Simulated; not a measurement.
# Straining SnO2 (Pbcn): density functionals against G0W0

Wanted: gap changes of SnO2 (Pbcn) under several strains (per length; ions relaxed at each).

Method: a semilocal functional, HSE06 and G0W0, plane waves, PAW.

### Step 1. Set-up

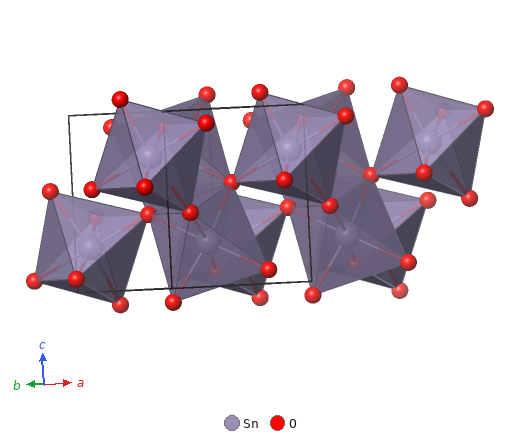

The starting structure, seen from a free direction (tin purple, oxygen red). 2×1×1 cells are drawn. Some periodic images of atoms are drawn too.

The start is the Materials Project's (PBE, PBE+U or r2SCAN) relaxed structure. This is not the form that SnO2 usually takes at ambient conditions.

### Step 2. Unstrained: relaxing the ions

Gaps follow bond lengths, so the structure is brought to rest first.

This step: DFT, LDA, plane waves, PAW; PAW set soft_1.

input.yaml reads:

```yaml
crystal:
  lattice:
    - [4.73514617, 0.0, 0.0]
    - [0.0, 5.75091223, 0.0]
    - [0.0, 0.0, 5.24711425]
  atoms:
    - { symbol: Sn, position: [0.5, 0.66544775, 0.75] }
    - { symbol: Sn, position: [0.0, 0.83455225, 0.25] }
    - { symbol: Sn, position: [0.5, 0.33455225, 0.25] }
    - { symbol: Sn, position: [0.0, 0.16544775, 0.75] }
    - { symbol: O, position: [0.73030504, 0.60712347, 0.07860358] }
    - { symbol: O, position: [0.23030504, 0.89287653, 0.92139642] }
    - { symbol: O, position: [0.76969496, 0.89287653, 0.57860358] }
    - { symbol: O, position: [0.26969496, 0.60712347, 0.42139642] }
    - { symbol: O, position: [0.73030504, 0.39287653, 0.57860358] }
    - { symbol: O, position: [0.23030504, 0.10712347, 0.42139642] }
    - { symbol: O, position: [0.76969496, 0.10712347, 0.07860358] }
    - { symbol: O, position: [0.26969496, 0.39287653, 0.92139642] }
kpoints:
  mp_grid: { grid: [4, 4, 4] }
hamiltonian:
  xc: lda
  pseudopotentials: { kind: paw, paw: { folder: soft_1 }, xc_functional: pbe }
scf:
  occupations: { method: fermi_dirac, width: 0.02 }
relax:
  f_tol: 0.01
```

On the command line:

```bash
dft run input.yaml --threads 2 --pin off --max-ram 92160MiB --backend cuda --events-out ev --progress --plain --runs-dir out --devices 1 --max-vram 13GiB
```

Numbers of over 12 decimals in the logs are rounded to 6 here.

The program printed:

```text
GPUs: using 1 of 1 available (devices: 1).
Engine: dft, x86_64-unknown-linux-gnu
Pseudopotentials: kind: paw
Pseudopotential: Sn, paw, valence charge 14, recommended cutoff 420 eV (normal), soft_1/Sn.paw
Pseudopotential: O, paw, valence charge 6, recommended cutoff 420 eV (normal), soft_1/O.paw
Functional definition: SPW92
  exchange = slater_x
  correlation = pw_c
device memory: the entry about to start is reckoned to put 2.7 GiB on a device that reports 20.9 GiB free (of which the cap on the GPU budget leaves the run 13.0 GiB)
GPU FFT provider: cuFFT
GPU libraries: cuBLAS 13.8.2, cuFFT 12.4.0, cuSOLVER 12.3.4
Crystal: 12 atoms, lattice volume = 142.886 Å³
Basis set: ecut = 420 eV, 2809 PW (Γ)
Bands: 64, of which v1, the nominal top of the filled ones, is band 52 counted from 1 (51 counted from 0)
Symmetry: 8 space group operations
Space group: Pbcn (ITA 60), of the structure as read, at distance tolerance 5.2e-5 Å
k-points: 27 of 64
Non-local potential: Sn, projectors of the file, l = 0: 2, l = 1: 2, l = 2: 2, l = 3: 1
Non-local potential: O, projectors of the file, l = 0: 2, l = 1: 2, l = 2: 1
PAW form: soft (Blöchl's): semilocal exchange-correlation on the pseudo side does not see the compensation charge
PAW frozen core: Sn, regenerated for the run's functional, and the local potential with it (the file was generated under x = pbe(κ = 0.804, μ = 0.219515), c = pbe(β = 0.066725))
PAW frozen core: O, regenerated for the run's functional, and the local potential with it (the file was generated under x = pbe(κ = 0.804, μ = 0.219515), c = pbe(β = 0.066725))
PAW one-centre angular grid: Sn, 590 points (default); XC on 64 Gauss nodes
PAW one-centre angular grid: O, 110 points (default); XC on 64 Gauss nodes
Initial density: superposition of atomic densities (chi_scale 0.1, normalization cell, long waves kept (reshape's long-wave potential 0.00 eV rms))
Initial wavefunctions: pseudopotential atomic-orbital guess
GPU buffer pool allocated for 46080 grid points (all kernels)
GPU transforms: local potential and band sums: pruned to the plane-wave sphere, on 32×40×36
Functional: x = slater, c = lda
SCF iter   1: F=—  HF=-27962.191621 eV  |F-HF|=—  |Δ(HF+E_count)|=         —  Δρ=6.76e-2  dr2=4.80e0  ethr=3.10e-3  ⟨swp⟩=6.8  Hψ=7036  notcnv=0
preconditioner: auto → Resta (q_TF=auto, 2.588 Å⁻¹)  ε∞=3.6  [insulator: Δε(μ)=1.652 eV  Ē_g=19.766 eV  σ=0.020 eV  W_gap=1.00  n_scr=38 (ndim 8)  ℏωp=31.7 eV  f_vac=0.000  D(μ)=0.00/eV (n_scr^D=0)  ε∞_Penn≈3.6]
SCF iter   2: F=—  HF=-27961.207294 eV  |F-HF|=—  |Δ(HF+E_count)|=   9.84e-1  Δρ=3.44e-2  dr2=1.22e0  ethr=3.10e-3  ⟨swp⟩=3.0  Hψ=3510  notcnv=0  defer=216
[...]
SCF 1 converged in 7 iterations: F = -27960.877298 eV  dr2 = 2.51e-7
[...]
relax step   1: F+E_penalty+E_count = -27960.87729797 eV  Δ(F+E_penalty+E_count) = +0.000e0 eV  max|allowed force component| = 7.652e-2 eV/Å  Δτ_max = 0.0000 Å  (7 SCF iters, dr2 threshold 2.50e-6 eV, accepted)
[...]
relax step   2: F+E_penalty+E_count = -27960.87866588 eV  Δ(F+E_penalty+E_count) = -1.368e-3 eV  max|allowed force component| = 2.584e-2 eV/Å  Δτ_max = 0.0069 Å  (5 SCF iters, dr2 threshold 3.66e-7 eV, accepted)
[...]
relax step   4: F+E_penalty+E_count = -27960.87891369 eV  Δ(F+E_penalty+E_count) = -4.573e-5 eV  max|allowed force component| = 5.166e-3 eV/Å  Δτ_max = 0.0018 Å  (5 SCF iters, accepted)
SCF converged after 5 iterations
Free energy (F): -27960.878914 eV
Harris-Foulkes:  -27960.878914 eV  (|F-HF|=4.37e-11)
Internal energy: -27960.878914 eV  (E = F + TS)
E sigma→0 (E₀):  -27960.878914 eV
Fermi energy:    9.529565 eV
--- Per-component energies (eV) ---
  E_band       = -252.041990
  E_kinetic    = 2028.732312
  E_local      = -6222.364936  (includes V_loc(G=0)·N_el)
  E_nonlocal   = 1035.441975
  E_hartree    = 2816.330784
  E_xc         = -1058.753801
  E_vxc        = -1044.702953  (∫ρ·V_xc dr)
  E_paw        = -18133.977690  (= ΣΔE_a)
  E_vpaw       = -1681.818165  (= ΣTr[D̂ρ^β])
  E_aug_tail   = 0.007782  (compensation charges beyond the density's cutoff)
  E_ewald      = -8428.770276
  E_core_change = 2.474936  (= ΣΔE_core)
  E_smearing   = -0.000000  (= −TS)
  E_closure    = -0.000000  (closes the sum)
  Σ components = -27960.878914   (vs F -27960.878914, Δ=0.00e0)
--- Forces (eV/Å), atoms counted from 1 ---
  atom   1  Sn     0.00000000     0.00516596    -0.00000000
  atom   2  Sn     0.00000000    -0.00516596     0.00000000
  atom   3  Sn    -0.00000000    -0.00516596     0.00000000
  atom   4  Sn     0.00000000     0.00516596     0.00000000
  atom   5  O      0.00190924     0.00222507    -0.00012607
  atom   6  O      0.00190924    -0.00222507     0.00012607
  atom   7  O     -0.00190924    -0.00222507    -0.00012607
  atom   8  O     -0.00190924     0.00222507     0.00012607
  atom   9  O      0.00190924    -0.00222507    -0.00012607
  atom  10  O      0.00190924     0.00222507     0.00012607
  atom  11  O     -0.00190924     0.00222507    -0.00012607
  atom  12  O     -0.00190924    -0.00222507     0.00012607
  max |Σ_I F_I| component: 8.67e-19 eV/Å
--- Relaxed structure (4 steps of the walk, 4 accepted, 0 SCFs on fresh bases) ---
  F+E_penalty+E_count = -27960.87891369 eV   max|allowed force component| = 5.166e-3 eV/Å
  atoms:
    - { symbol: Sn, position: [0.5, 0.665267, 0.750000] }
    - { symbol: Sn, position: [0, 0.834733, 0.25] }
    - { symbol: Sn, position: [0.5, 0.334733, 0.25] }
    - { symbol: Sn, position: [0, 0.165267, 0.750000] }
    - { symbol: O, position: [0.729054, 0.607496, 0.078738] }
    - { symbol: O, position: [0.229054, 0.892504, 0.921262] }
    - { symbol: O, position: [0.770946, 0.892504, 0.578738] }
    - { symbol: O, position: [0.270946, 0.607496, 0.421262] }
    - { symbol: O, position: [0.729054, 0.392504, 0.578738] }
    - { symbol: O, position: [0.229054, 0.107496, 0.421262] }
    - { symbol: O, position: [0.770946, 0.107496, 0.078738] }
    - { symbol: O, position: [0.270946, 0.392504, 0.921262] }
```

It took 9.8 s on 1 × NVIDIA H100 80GB HBM3 (shared by 6 runs) with 2 threads of AMD EPYC 7R13 (Zen 3), shared host; peak memory 0.97 GiB.

Step by step:

```tsv
step	energy less that of the first step (eV)	largest force component (eV/Å)
1	0.0000	0.0765
2	-0.0014	0.0258
3	-0.0016	0.0162
4	-0.0016	0.0052
```

Forces are held to the 8 operations that the run works with; a distortion that breaks them can't arise in this run.

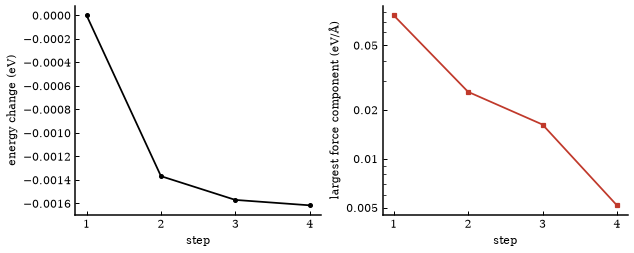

Energy and largest force along the relaxation.

The relaxed structure:

```cif
data_structure
_symmetry_space_group_name_H-M 'P 1'
_symmetry_Int_Tables_number 1
_cell_length_a 4.7351
_cell_length_b 5.7509
_cell_length_c 5.2471
_cell_angle_alpha 90.000
_cell_angle_beta 90.000
_cell_angle_gamma 90.000
_cell_volume 142.89
loop_
_atom_site_label
_atom_site_type_symbol
_atom_site_fract_x
_atom_site_fract_y
_atom_site_fract_z
_atom_site_occupancy
Sn1 Sn 0.50000 0.66527 0.75000 1
Sn2 Sn 0.00000 0.83473 0.25000 1
Sn3 Sn 0.50000 0.33473 0.25000 1
Sn4 Sn 0.00000 0.16527 0.75000 1
O5 O 0.72905 0.60750 0.07874 1
O6 O 0.22905 0.89250 0.92126 1
O7 O 0.77095 0.89250 0.57874 1
O8 O 0.27095 0.60750 0.42126 1
O9 O 0.72905 0.39250 0.57874 1
O10 O 0.22905 0.10750 0.42126 1
O11 O 0.77095 0.10750 0.07874 1
O12 O 0.27095 0.39250 0.92126 1
```

### Step 3. Unstrained: LDA

input.yaml reads:

```yaml
crystal:
  lattice:
    - [4.73514617, 0.0, 0.0]
    - [0.0, 5.75091223, 0.0]
    - [0.0, 0.0, 5.24711425]
  atoms:
    - { symbol: Sn, position: [0.5, 0.6652672226, 0.75] }
    - { symbol: Sn, position: [0.0, 0.8347327774, 0.25] }
    - { symbol: Sn, position: [0.5, 0.3347327774, 0.25] }
    - { symbol: Sn, position: [0.0, 0.1652672226, 0.75] }
    - { symbol: O, position: [0.7290539279, 0.6074963148, 0.078738322] }
    - { symbol: O, position: [0.2290539279, 0.8925036852, 0.921261678] }
    - { symbol: O, position: [0.7709460721, 0.8925036852, 0.578738322] }
    - { symbol: O, position: [0.2709460721, 0.6074963148, 0.421261678] }
    - { symbol: O, position: [0.7290539279, 0.3925036852, 0.578738322] }
    - { symbol: O, position: [0.2290539279, 0.1074963148, 0.421261678] }
    - { symbol: O, position: [0.7709460721, 0.1074963148, 0.078738322] }
    - { symbol: O, position: [0.2709460721, 0.3925036852, 0.921261678] }
kpoints:
  mp_grid: { grid: [6, 4, 4] }
  band_path:
    path:
      - [0.0, 0.0, 0.0]
      - [0.5, 0.0, 0.0]
      - [0.5, 0.5, 0.0]
      - [0.0, 0.5, 0.0]
      - [0.0, 0.0, 0.5]
      - [0.5, 0.0, 0.5]
      - [0.5, 0.5, 0.5]
      - [0.0, 0.5, 0.5]
      - [0.4, 0.0, 0.0]
    npoints: 1
hamiltonian:
  xc: lda
  pseudopotentials: { kind: paw, paw: { folder: soft_1 }, xc_functional: pbe }
scf:
  occupations: { method: fermi_dirac, width: 0.02 }
  n_extra_bands: 8
output:
  eigenvalues: true
  forces: true
  stress: true
  write_density: true
  write_potential: true
  elf: true
  volumetric_format: npy
```

The program printed:

```text
[...]
GPUs: using 1 of 1 available (devices: 1).
[...]
GPU FFT provider: cuFFT
GPU libraries: cuBLAS 13.8.2, cuFFT 12.4.0, cuSOLVER 12.3.4
Crystal: 12 atoms, lattice volume = 142.886 Å³
Basis set: ecut = 420 eV, 2809 PW (Γ)
Bands: 60, of which v1, the nominal top of the filled ones, is band 52 counted from 1 (51 counted from 0)
Symmetry: 8 space group operations
[...]
k-points: 36 of 96
[...]
GPU buffer pool allocated for 46080 grid points (all kernels)
[...]
SCF iter   1: F=—  HF=-27962.203308 eV  |F-HF|=—  |Δ(HF+E_count)|=         —  Δρ=6.77e-2  dr2=4.82e0  ethr=3.10e-3  ⟨swp⟩=6.3  Hψ=8460  notcnv=0
[...]
SCF iter   8: F=-27960.880228 eV  HF=-27960.880228 eV  |F-HF|=4.29e-10  |Δ(HF+E_count)|=   1.15e-7  Δρ=3.09e-6  dr2=1.25e-8  ethr=9.62e-11  ⟨swp⟩=19.5  Hψ=25990  notcnv=0
SCF 1 converged in 8 iterations: F = -27960.880228 eV  dr2 = 1.25e-8
[...]
NSCF: frozen V_eff on 9 k-points
SCF converged after 8 iterations
Free energy (F): -27960.880228 eV
[...]
Internal energy: -27960.880228 eV  (E = F + TS)
E sigma→0 (E₀):  -27960.880228 eV
Fermi energy:    9.540445 eV
[...]
--- Forces (eV/Å), atoms counted from 1 ---
  atom   1  Sn    -0.00000000     0.00549637     0.00000000
  atom   2  Sn     0.00000000    -0.00549637    -0.00000000
  atom   3  Sn    -0.00000000    -0.00549637     0.00000000
  atom   4  Sn     0.00000000     0.00549637    -0.00000000
  atom   5  O      0.00184367     0.00196393    -0.00019446
  atom   6  O      0.00184367    -0.00196393     0.00019446
  atom   7  O     -0.00184367    -0.00196393    -0.00019446
  atom   8  O     -0.00184367     0.00196393     0.00019446
  atom   9  O      0.00184367    -0.00196393    -0.00019446
  atom  10  O      0.00184367     0.00196393     0.00019446
  atom  11  O     -0.00184367     0.00196393    -0.00019446
  atom  12  O     -0.00184367    -0.00196393     0.00019446
  max |Σ_I F_I| component: 4.34e-19 eV/Å
--- Stress (GPa, compression-positive) ---
       -4.767832       0.000000       0.000000
        0.000000      -4.870916       0.000000
        0.000000       0.000000      -4.946187
  P = ⅓ Tr σ = -4.8616 GPa (-48.616 kbar)
--- Band table (eV; the first three rows and the last of 36) ---
  k-point 0: bands = [... 48 lower, 8.2914, 8.7546, 8.7752, 8.8846, 10.1405, 14.8722, 14.9645, 15.5269, ... 4 higher]
  k-point 1: bands = [... 48 lower, 8.3183, 8.7410, 8.7576, 8.7792, 11.4019, 14.5466, 14.8494, 15.3466, ... 4 higher]
  k-point 2: bands = [... 48 lower, 8.6640, 8.6640, 8.7263, 8.7263, 13.2147, 13.2147, 14.8885, 14.8885, ... 4 higher]
  k-point 35: bands = [... 48 lower, 8.5433, 8.5433, 8.5433, 8.5433, 14.1522, 14.1522, 14.1522, 14.1522, ... 4 higher]
```

It took 11 s on 1 × NVIDIA H100 80GB HBM3 (shared by 6 runs) with 2 threads; peak memory 1 GiB.

Reading the cycles: dr2 is the Hartree energy of the density residual (eV), the measure of convergence; HF is the Harris–Foulkes estimate of the energy, which meets the free energy F at convergence.

This step gave:

```yaml
pressure: -4.862 GPa
gap: 1.228 eV
valence_top_at: k = (0.400, 0.000, 0.000)
conduction_bottom_at: Γ
least_direct_gap: 1.256 eV
```

The gap is indirect, with the least direct gap 0.03 eV higher. The pressure of -5 GPa says that this functional would shrink the cell; it is kept.

### Step 4. Unstrained: G0W0

Now the one-shot GW correction: screening in the RPA, then the self-energy of the levels asked for. This step takes PAW set soft_1 files.

This step: G0W0 on LDA, plane waves, PAW; PAW set soft_1.

input.yaml, the sections that differ from step 3:

```yaml
kpoints:
  mp_grid: { grid: [4, 2, 2] }
scf:
  occupations: { method: fixed }
gw:
  n_empty_bands: 537
  ecut_chi: 140
  qp_bands: [v4, c4]
  qp_kpoints: band_edges
  screening: { model: contour_deformation }
# crystal, hamiltonian: as in step 3
# output: removed
```

The program printed:

```text
GPUs: using 1 of 1 available (devices: 1).
[...]
GPU FFT provider: cuFFT
GPU libraries: cuBLAS 13.8.2, cuFFT 12.4.0, cuSOLVER 12.3.4
Crystal: 12 atoms, lattice volume = 142.886 Å³
Basis set: ecut = 420 eV, 2809 PW (Γ)
Bands: 64, of which v1, the nominal top of the filled ones, is band 52 counted from 1 (51 counted from 0)
Symmetry: 8 space group operations
[...]
k-points: 12 of 16
[...]
GPU buffer pool allocated for 46080 grid points (all kernels)
[...]
SCF iter   1: F=—  HF=-27962.133505 eV  |F-HF|=—  |Δ(HF+E_count)|=         —  Δρ=6.79e-2  dr2=4.87e0  ethr=3.10e-3  ⟨swp⟩=4.0  Hψ=2704  notcnv=0  defer=112
[...]
SCF iter   8: F=-27960.794505 eV  HF=-27960.794505 eV  |F-HF|=1.35e-10  |Δ(HF+E_count)|=   1.08e-7  Δρ=2.76e-6  dr2=9.38e-9  ethr=9.62e-11  ⟨swp⟩=11.2  Hψ=2801  notcnv=0
SCF 1 converged in 8 iterations: F = -27960.794505 eV  dr2 = 9.38e-9
[...]
G₀W₀ screening: q 1/12
[... further progress lines ...]
SCF converged after 8 iterations
Free energy (F): -27960.794505 eV
[...]
Internal energy: -27960.794505 eV  (E = F + TS)
E sigma→0 (E₀):  -27960.794505 eV
Fermi energy:    8.894183 eV
[...]
--- Band table (eV; the first three rows and the last of 12) ---
  k-point 0: bands = [... 48 lower, 8.3011, 8.7637, 8.7822, 8.8942, 10.1420, 14.8760, 14.9680, 15.5279, ... 8 higher]
  k-point 1: bands = [... 48 lower, 8.6719, 8.6719, 8.7357, 8.7357, 13.2192, 13.2192, 14.8912, 14.8912, ... 8 higher]
  k-point 2: bands = [... 48 lower, 8.0194, 8.0194, 8.8111, 8.8111, 12.8495, 12.8495, 15.5970, 15.5970, ... 8 higher]
  k-point 11: bands = [... 48 lower, 8.5513, 8.5513, 8.5513, 8.5513, 14.1556, 14.1556, 14.1556, 14.1556, ... 8 higher]
--- G₀W₀: contour deformation, 7 samples at zero and on the imaginary axis and 1 off it, 16 q-points, 537 empty bands' worth ---
  eigenvalues of the whole cell's RPA ε∞ on this k-mesh (on a slab, of 1 + 4πα/V) = 6.1967, 6.2769, 6.3513; static W/v taken at q = 0 is 0.160073
  bands read: the sum over 589 bands ends inside a degenerate multiplet in 10 slots, whose members it reads at an even weight; the widest, k=3: bands 589 to 592 (counted from 1) at 1/4 each
  gw.qp_kpoints: band_edges: 12 of 12 stored k-points solved, in 1 pass; an edge of the gap read off the rows below is read off those points alone
  `?` marks the rows in doubt; gw_qp.tsv's column doubts and the gw_qp event give each row's grounds
    ik  band        ε_KS         Σx   Σc(E_QP)       V_xc       Z   E_QP_lin       E_QP  E_QP is
     0    49      8.3010   -26.4351     4.8479   -21.0540  0.7271     7.7559     7.7679  root
     0    50      8.7637   -26.6872     5.1797   -20.9291  0.7250     8.1718     8.1854  root
     0    51      8.7822   -26.3983     4.9709   -20.9047  0.7274     8.2494     8.2596  root
     0    52      8.8942   -26.8812     5.2136   -21.0882  0.7262     8.3014     8.3147  root
     0    53     10.1420   -14.5301    -3.5747   -18.9639  0.7947    11.0313    11.0011  root
     0    54     14.8760   -14.7171    -4.8172   -20.8995  0.7559    16.2895    16.2412  root
     0    55     14.9680   -14.2177    -4.8908   -20.5038  0.7676    16.4100    16.3632  root
     0    56     15.5279    -8.7192    -4.7994   -14.4412  0.7965    16.4952    16.4505  root
[...]
1    53     13.2192   -15.3883    -4.1052   -20.6072  0.7733    14.4261    14.3330  root ?
     1    54     13.2192   -15.3883    -4.1052   -20.6072  0.7733    14.4261    14.3330  root ?
     1    55     14.8912   -13.1688    -5.0237   -19.3855  0.7681    16.2360    16.0841  root ?
     1    56     14.8912   -13.1688    -5.0237   -19.3855  0.7681    16.2360    16.0841  root ?
[...]
3    53     14.2788   -14.9516    -4.6133   -20.7532  0.7656    15.6168    15.4671  root ?
     3    54     14.2788   -14.9516    -4.6133   -20.7532  0.7656    15.6168    15.4671  root ?
     3    55     14.2788   -14.9516    -4.6133   -20.7532  0.7656    15.6168    15.4671  root ?
     3    56     14.2788   -14.9516    -4.6133   -20.7532  0.7656    15.6168    15.4671  root ?
[...]
11    49      8.5513   -26.4904     5.3383   -20.5187  0.7228     7.9005     7.9178  root
    11    50      8.5513   -26.4904     5.3383   -20.5187  0.7228     7.9005     7.9178  root
    11    51      8.5513   -26.4904     5.3383   -20.5187  0.7228     7.9005     7.9178  root
    11    52      8.5513   -26.4904     5.3383   -20.5187  0.7228     7.9005     7.9178  root
    11    53     14.1556   -14.4879    -4.6392   -20.3093  0.7714    15.4819    15.3378  root ?
    11    54     14.1556   -14.4879    -4.6392   -20.3093  0.7714    15.4819    15.3378  root ?
    11    55     14.1556   -14.4879    -4.6392   -20.3093  0.7714    15.4819    15.3378  root ?
    11    56     14.1556   -14.4879    -4.6392   -20.3093  0.7714    15.4819    15.3378  root ?
```

Run time: 23 s. Hardware: 1 × NVIDIA H100 80GB HBM3 (shared by 6 runs) with 2 threads; peak memory 2 GiB.

Numbers from this step:

| Item | Value |
| --- | --- |
| bands summed | 589 |
| RPA ε∞ on this mesh (eigenvalues) | 6.197, 6.277, 6.351 |
| plane waves in the screening matrix | 537 |
| q-points in the mesh | 16 |
| G0W0 gap on the mesh | 2.686 eV |
| k of the valence top | 0, 0, 0 |
| k of the conduction bottom | 0, 0, 0 |
| starting gap on the mesh | 1.248 eV |
| Z at the valence top | 0.7262 |
| Z at the conduction bottom | 0.7947 |
| least direct G0W0 gap on the computed points | 2.686 eV |

The gap on the mesh goes from 1.25 eV to 2.69 eV, a correction of +1.44 eV. Between the two edge states, bare exchange in place of the xc potential would open the gap by 10.23 eV, and correlation takes back 8.79 eV.

(Part 1 of 5 ends here.)

[Paths, hosts, dates, memory and timing lines, banners, echoed tables and standing remarks are left out of the program output.]

[Logs are printed without paths, hosts, clocks, repeated set-up lines and the standing remarks that a program may print on its own settings, such as how far it seeks lower states.]

[Runs of the session that timed out or met a known fault of the program may be left out.]

[Cells called generated may have been cut or substituted from an entry of the Crystallography Open Database or the Materials Project.]

[Hosts, paths, dates, database ids (printed as entryN), source tags and the programs' standing remarks are cut or masked in the printed files.]
